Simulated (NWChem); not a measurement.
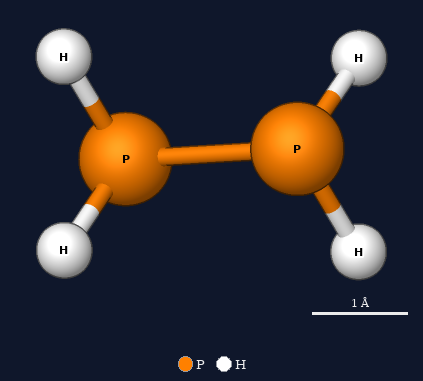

Fig. 1: The input geometry (ball-and-stick view, seen on its broad side).

# Single-point calculation of P2H4

P2H4, computed with BLYP/6-31G*, RKS (NWChem 7.3.0).

## What the program printed
```
Northwest Computational Chemistry Package (NWChem) 7.3.0
             --------------------------------------------------------

           Job information
           ---------------

    nwchem branch   = 7.3.0
    use scalapack   = T
    input           = calc.nw
    prefix          = calc.
    data base       = ./calc.db
    status          = startup
    nproc           =        1

           Memory information
           ------------------

    heap     =     28835834 doubles =      220.0 Mbytes
    stack    =    115343359 doubles =      880.0 Mbytes
    global   =    144179200 doubles =     1100.0 Mbytes (distinct from heap & stack)
    total    =    288358393 doubles =     2200.0 Mbytes
    verify   = yes
    hardfail = no

           Directory information
           ---------------------

  0 permanent = .
  0 scratch   = .

                                NWChem Input Module
                                -------------------

 Scaling coordinates for geometry "geometry" by  1.889725989
 (inverse scale =  0.529177249)

                             Geometry "geometry" -> ""
                             -------------------------

 Output coordinates in angstroms (scale by  1.889725989 to convert to a.u.)

  No.       Tag          Charge          X              Y              Z
 ---- ---------------- ---------- -------------- -------------- --------------
    1 P                   15.0000    -3.82986000     0.00803000    -1.97416000
    2 P                   15.0000    -4.11148000    -2.17864000    -1.65891000
    3 H                    1.0000    -4.64041000     0.03435000    -3.14225000
    4 H                    1.0000    -4.92910000     0.36071000    -1.14386000
    5 H                    1.0000    -3.29392000    -2.20767000    -0.49585000
    6 H                    1.0000    -3.01765000    -2.53056000    -2.49657000

      Atomic Mass
      -----------

      P                 30.973760
      H                  1.007825

 Effective nuclear repulsion energy (a.u.)      88.6192220911

            Nuclear Dipole moment (a.u.)
            ----------------------------
        X                 Y               Z
 ---------------- ---------------- ----------------
  -255.1152383350   -69.7352731429  -116.7370292596

            XYZ format geometry
            -------------------
     6
 geometry
 P                    -3.82986000     0.00803000    -1.97416000
 P                    -4.11148000    -2.17864000    -1.65891000
 H                    -4.64041000     0.03435000    -3.14225000
 H                    -4.92910000     0.36071000    -1.14386000
 H                    -3.29392000    -2.20767000    -0.49585000
 H                    -3.01765000    -2.53056000    -2.49657000

 ==============================================================================
                                internuclear distances
 ------------------------------------------------------------------------------
       center one      |      center two      | atomic units |  angstroms
 ------------------------------------------------------------------------------
    2 P                |   1 P                |     4.20871  |     2.22715
    3 H                |   1 P                |     2.68721  |     1.42201
    4 H                |   1 P                |     2.68721  |     1.42201
    5 H                |   2 P                |     2.68711  |     1.42195
    6 H                |   2 P                |     2.68713  |     1.42197
 ------------------------------------------------------------------------------
                         number of included internuclear distances:          5
 ==============================================================================

 ==============================================================================
                                 internuclear angles
 ------------------------------------------------------------------------------
        center 1       |       center 2       |       center 3       |  degrees
 ------------------------------------------------------------------------------
    2 P                |   1 P                |   3 H                |    93.58
    2 P                |   1 P                |   4 H                |    93.62
    3 H                |   1 P                |   4 H                |    91.97
    1 P                |   2 P                |   5 H                |    93.62
    1 P                |   2 P                |   6 H                |    93.57
    5 H                |   2 P                |   6 H                |    91.98
 ------------------------------------------------------------------------------
                            number of included internuclear angles:          6
 ==============================================================================

 Summary of "ao basis" -> "" (spherical)
 ------------------------------------------------------------------------------
       Tag                 Description            Shells   Functions and Types
 ---------------- ------------------------------  ------  ---------------------
 *                           6-31G*                   on all atoms

                                 NWChem DFT Module
                                 -----------------

                      Basis "ao basis" -> "ao basis" (spherical)
                      -----
  [basis functions not shown]

 Summary of "ao basis" -> "ao basis" (spherical)
 ------------------------------------------------------------------------------
       Tag                 Description            Shells   Functions and Types
 ---------------- ------------------------------  ------  ---------------------
 P                           6-31G*                  8       18   4s3p1d
 H                           6-31G*                  2        2   2s

  Caching 1-el integrals
   Time after variat. SCF:      0.3

     ---------------------------------------------
      Total Density - Mulliken Population Analysis
     ---------------------------------------------

    Atom       Charge   Shell Charges
 -----------   ------   -------------------------------------------------------
    1 P   15    15.18   2.00  2.00  5.98  1.21  2.26  0.59  1.09  0.07
    2 P   15    15.18   2.00  2.00  5.98  1.21  2.26  0.59  1.09  0.07
    3 H    1     0.91   0.45  0.46
    4 H    1     0.91   0.45  0.46
    5 H    1     0.91   0.45  0.46
    6 H    1     0.91   0.45  0.46
   Time prior to 1st pass:      0.3

           Memory utilization after 1st SCF pass:
           Heap Space remaining (MW):        0.00                  20
          Stack Space remaining (MW):      115.34           115342956

   convergence    iter        energy       DeltaE   RMS-Dens  Diis-err    time
 ---------------- ----- ----------------- --------- --------- ---------  ------
 d= 0,ls=0.0,diis     1   -685.0030665103 -7.74D+02  1.31D-02  2.15D-01     1.2
 d= 0,ls=0.0,diis     2   -685.0229979361 -1.99D-02  7.01D-03  3.18D-02     1.9
 d= 0,ls=0.0,diis     3   -685.0281510387 -5.15D-03  2.64D-03  7.30D-03     2.7
 d= 0,ls=0.0,diis     4   -685.0293824209 -1.23D-03  6.56D-04  4.40D-04     3.5
 d= 0,ls=0.0,diis     5   -685.0294756934 -9.33D-05  5.22D-05  1.66D-06     4.2
 d= 0,ls=0.0,diis     6   -685.0294760282 -3.35D-07  1.16D-05  1.11D-07     5.0
 d= 0,ls=0.0,diis     7   -685.0294760489 -2.07D-08  1.49D-06  2.57D-09     5.7
 d= 0,ls=0.0,diis     8   -685.0294760494 -5.37D-10  1.75D-07  1.67D-11     6.5

         Total DFT energy =     -685.029476049421
      One electron energy =    -1122.783770640979
           Coulomb energy =      397.075006881393
    Exchange-Corr. energy =      -47.939934380912
 Nuclear repulsion energy =       88.619222091077

 Numeric. integr. density =       33.999998934283

     Total iterative time =      6.2s

     ---------------------------------------------
      Total Density - Mulliken Population Analysis
     ---------------------------------------------

    Atom       Charge   Shell Charges
 -----------   ------   -------------------------------------------------------
    1 P   15    15.07   2.00  2.00  5.96  1.27  2.38  0.55  0.83  0.09
    2 P   15    15.07   2.00  2.00  5.96  1.27  2.38  0.55  0.83  0.09
    3 H    1     0.96   0.51  0.45
    4 H    1     0.96   0.51  0.45
    5 H    1     0.96   0.51  0.45
    6 H    1     0.96   0.51  0.45

     -------------------------------------------
      Total Density - Lowdin Population Analysis
     -------------------------------------------

    Atom       Charge   Shell Charges
 -----------   ------   -------------------------------------------------------
    1 P   15    15.07   2.00  1.99  5.88  1.02  2.16  0.56  1.35  0.11
    2 P   15    15.07   2.00  1.99  5.88  1.02  2.16  0.56  1.35  0.11
    3 H    1     0.97   0.50  0.46
    4 H    1     0.97   0.50  0.46
    5 H    1     0.97   0.50  0.46
    6 H    1     0.97   0.50  0.46

 Task  times  cpu:        6.5s     wall:        6.5s
 Total times  cpu:        6.5s     wall:        6.5s
```

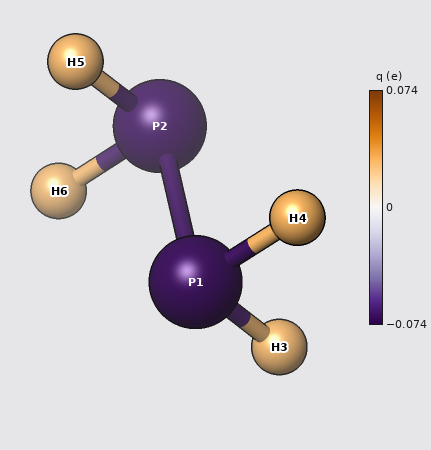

Fig. 2: Löwdin charges, as the colour of each atom (ball-and-stick view, seen at a tilt; atoms are numbered from 1 in the order of the input). By element: P −0.07 and H +0.03 e.

This output came from the following input.

## The input
```
start calc
memory stack 880 mb heap 220 mb global 1100 mb
charge 0
geometry units angstrom noautosym nocenter noautoz
P       -3.829860       0.008030      -1.974160
P       -4.111480      -2.178640      -1.658910
H       -4.640410       0.034350      -3.142250
H       -4.929100       0.360710      -1.143860
H       -3.293920      -2.207670      -0.495850
H       -3.017650      -2.530560      -2.496570
end
basis spherical bse
* library 6-31G*
end
dft
xc becke88 lyp
mult 1
grid fine
convergence energy 1e-08
iterations 100
mulliken
print low
end
task dft
```

Launched with:
```bash
nwchem calc.nw > calc.out
```

## Key numbers

| quantity | value |
| --- | --- |
| outcome | converged |
| total energy | −685.029476 hartree |
| hardware | 1 thread of Intel Xeon @ 2.50GHz (Skylake/Cascade Lake), 16 GiB of memory available, shared host |
| wall time | 7.2 s |
| peak memory | 0.11 GiB |
